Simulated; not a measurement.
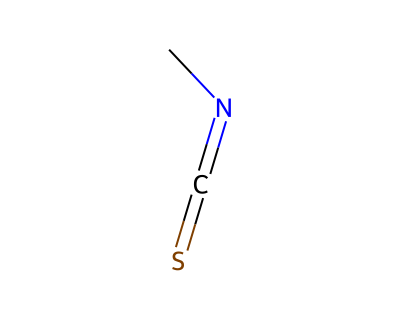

Source: calculation with the program.

2D structure.

**Give its SMILES.**

CN=C=S

**What is the molecular formula?**

C2H3NS.

Run time: the PBE0-D4/def2-TZVP relaxation behind this (7 atoms in its input) took 24 s on 2 threads of AMD EPYC 7R13. The host was shared with other jobs. The program was a development build.
